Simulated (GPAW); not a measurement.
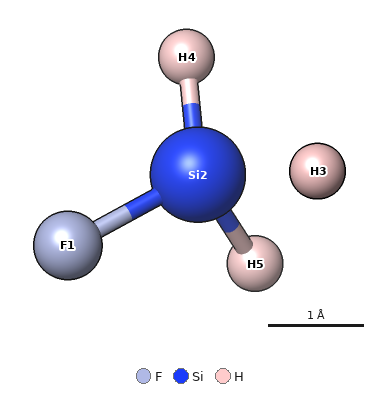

*The structure as given in the input (ball-and-stick view, seen at a tilt; atoms are numbered from 1 in the order of the input). Sticks are drawn by distance; a stretched bond gets none, so the picture shows separate pieces.*

**Property calculation of SiH₃F**

System: SiH₃F.
Method: TPSS/plane waves, scalar-relativistic datasets (GPAW 26.7.0).

The atoms were displaced at random from an optimised geometry.

Input file (sp.py):
```python
from ase.io import read
from gpaw import GPAW, PW

atoms = read("mol.xyz")
atoms.center(vacuum=4.5)

calc = GPAW(mode=PW(600),
            xc="TPSS",
            eigensolver="davidson",
            mixer={"name": "pulay", "beta": 0.1, "nmaxold": 5, "weight": 1.0},
            convergence={"eigenstates": 1e-06},
            maxiter=60,
            txt="mol.txt")
atoms.calc = calc

energy = atoms.get_potential_energy()
print(f"Energy                  {energy:.5f} eV")
forces = atoms.get_forces()
print("Forces (eV/Ang)")
for symbol, f in zip(atoms.symbols, forces):
    print(f'{symbol:2} {f[0]:9.4f} {f[1]:9.4f} {f[2]:9.4f}')
calc.write("mol.gpw")
```

File mol.xyz:
```
5

F     -1.327251     0.323756     0.935006
Si    -0.018503    -0.035992     0.057585
H     -0.255354    -0.103674    -1.671600
H      0.660958    -1.131796     0.415704
H      0.839113     1.199994     0.189032
```

Run on 1 thread of Intel Xeon @ 2.50GHz (Skylake/Cascade Lake), 12 GiB of memory available, shared host.

Launched with:
```bash
python3 -u sp.py | tee sp.out
```

Log:
```
Energy                  -27.88701 eV
Forces (eV/Ang)
F    -0.2511   -0.4895   -0.0584
Si   -0.8786    4.0346   -3.9926
H    -0.0560   -0.0648    2.7310
H     1.3545   -2.9686    1.2281
H    -0.1814   -0.5054    0.0879
```

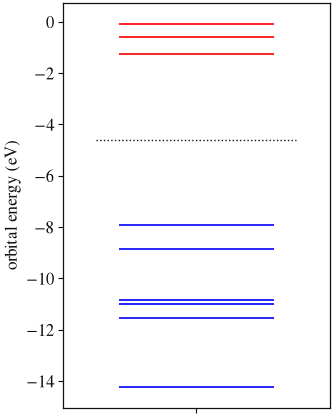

*Orbital energies near the frontier; the dotted line parts filled from empty levels, and levels within 0.02 eV of each other stand side by side.*

Highest filled −7.92 eV, lowest empty −1.25 eV, 6.67 eV apart.

Key numbers:

```tsv
quantity	value
outcome	converged
energy relative to the program's reference atoms	−27.8870 eV
largest force	5.744 eV/Å
HOMO	−7.92 eV
LUMO	−1.25 eV
dipole moment	1.16 D
wall time	3.5 min
peak memory	0.69 GiB
```
